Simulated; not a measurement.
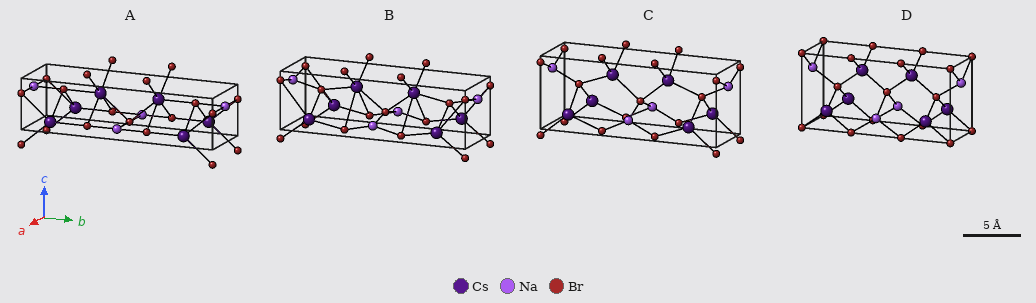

4 geometries from one relaxation of crystalline Cs$_{2}$NaBr$_{3}$ (built on the Cu2GeS3-44 type type), in shuffled order. A ball-and-stick model of the conventional cell (2 times the calculation's cell), seen slightly off an axis. Lengths and directions refer to the drawn axes.

Level of theory: DFT, PBEsol, plane waves, PAW. (plane-wave cutoff 420 eV; k-point mesh 6 × 6 × 6; occupations fermi dirac; smearing width 0.03 eV; no spin polarisation; cell and atoms relaxed; force threshold 0.01 eV/Å; at most 120 steps)

**Put them in the order of the run, from the start to the converged end.**

D, C, B, A. They are steps 0, 9, 13, 24, at +489 meV per atom, +71.7 meV per atom, +47.4 meV per atom relative to the last. After 22 accepted moves (24 points after the start) the energy has fallen by 489 meV per atom. Largest force component: 2 eV/Å at the start, 0.0083 eV/Å at the end. Pressure: 8.25 GPa at the start and 0.00 GPa at the end. The SCF was repeated twice at an unchanged geometry on a basis and grid sized afresh for the cell, which shifted the energy by 12.3 meV per atom at most. The atom that moves furthest relative to the cell is a Br atom (1.37 Å along −c). By element the largest moves are Br 1.37 Å, Cs 0.37 Å, Na 0.09 Å. Cell: a 4.834 → 5.625 Å (+16.4 %), b 14.335 → 18.462 Å (+28.8 %), c 6.801 → 4.691 Å (−31.0 %). Volume +3.4 %. Near-neighbour distances that change, for instance: Br–Cs 5.681 → 3.663 Å, Br–Cs 5.577 → 3.651 Å, Br–Cs 2.932 → 3.663 Å, Br–Cs 2.969 → 3.651 Å. New bonds form: Br–Cs (5.58 → 3.65 Å), Br–Cs (5.68 → 3.66 Å). Among the angles between lasting bonds that change: Br–Na–Br 105.2° → 180.0°, Na–Br–Na 105.2° → 180.0°, Cs–Br–Na 111.2° → 180.0°. The space group (tolerance 0.01 Å) goes from Imm2 (No. 44) to Immm (No. 71).

Time and hardware: the PBEsol relaxation behind this (6 atoms in its input) took 3.3 min of wall time on 2 threads of AMD EPYC 7R13 (Zen 3), with a peak memory of 0.82 GiB. Command: `dft run input.yaml --threads 2 --pin off --max-ram 20275MiB --backend cpu --events-out ev --progress --plain --runs-dir out`. The host was shared with other jobs. The program was a development build.
